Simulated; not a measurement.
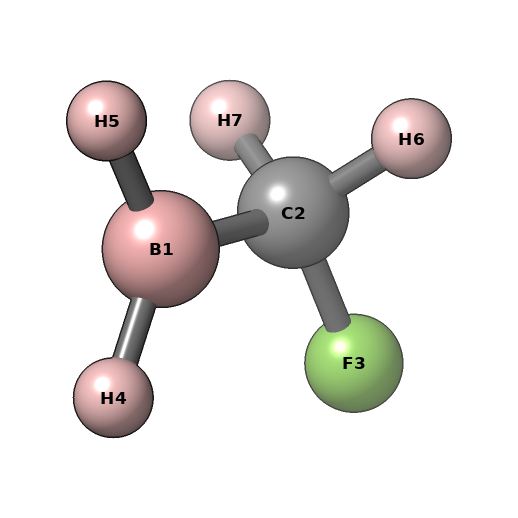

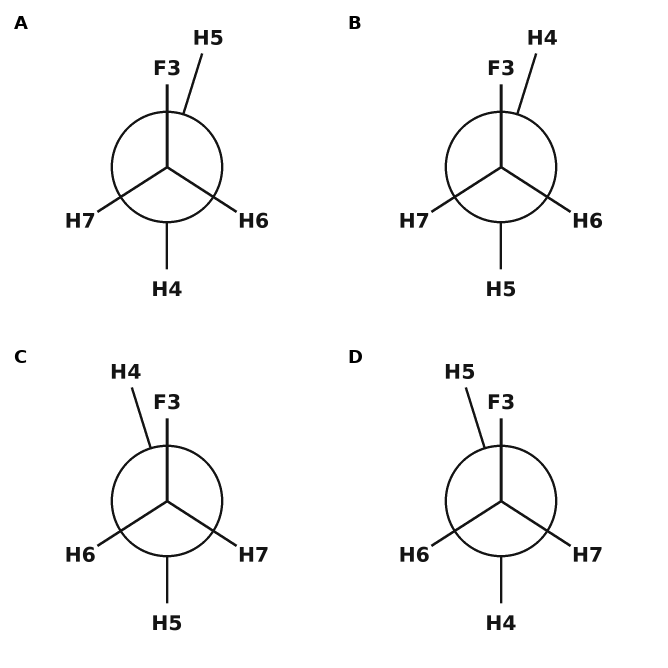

Atoms fade into the background with distance from the viewer. Bonds that would overlap in a projection are set slightly apart. The computed structure is the end point of a PBE0-D4/def2-TZVP optimisation. No frequency run is at hand to confirm it as a minimum.

Question: Which Newman projection shows the view along C2–B1, with C2 in front?

Answer: B. The torsion angle F3–C2–B1–H4 is 0°, synperiplanar (eclipsed).

The PBE0-D4/def2-TZVP relaxation behind this (7 atoms in its input) needed 24 s on 2 threads of Intel Xeon Platinum 8259CL. The host was shared, so the time is rough. The program was a development build.
